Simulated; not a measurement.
System: CaNdMg₂Si₂As₂H₂ (interface cell), 10 atoms in the cell.

```xyz
10
Lattice="3.9676 -0.0141 -0.0082 1.9997 -4.4791 0.0695 -0.0227 -0.1811 11.0647" Properties=species:S:1:pos:R:3 pbc="T T T"
Si    0.6591   -0.9327    3.4490
Si    2.4275   -2.5328    0.1013
H     2.8618   -2.0980    2.9063
H     0.9460   -1.4548    1.2743
Nd    4.6195   -3.8858    1.9096
Ca    2.8300   -1.5103    5.4233
Mg    1.4041   -3.0408    9.1395
Mg    3.4214   -4.2820    7.3390
As    5.1384   -3.0527    6.7556
As    2.9861   -4.3521    9.7583
```

Computed with an electronic-structure code: DFT with r2SCAN, PAW plane waves, no spin polarisation, 5×4×2 k mesh, 500 eV cutoff.

What Bader charges does it give?

The Bader charges are Mg +1.55 e, Nd +1.44 e, Ca +1.32 e, H −0.39 e, Si from −0.85 to −0.18 e and As from −2.26 to −1.80 e. Summed over the cell, Mg gives up most (3.1 e) and As takes most (4.1 e). The charges of the Si atoms differ by up to 0.67 e, so they sit on unlike sites. As has the largest basins, 37.8 Å³ on average, and Mg the smallest, 6.5 Å³.

The open f shell carries no moment in this run, so this isn't likely the ground state. The atoms aren't at rest in this cell (largest force 6.0 eV/Å), so the relaxed material can differ. Spin-orbit coupling is left out, which matters for Nd.

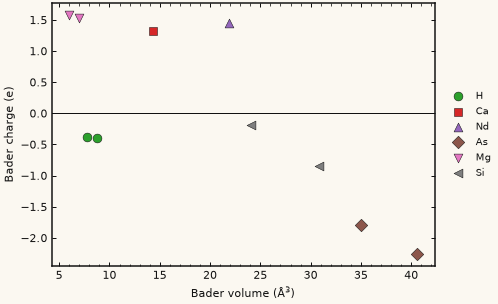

Bader charges of the atoms (positive: electrons lost), against the volumes of their basins.

The run behind this (10 atoms in its input) needed 3.8 min on one thread (processor not recorded). The program was a development build.
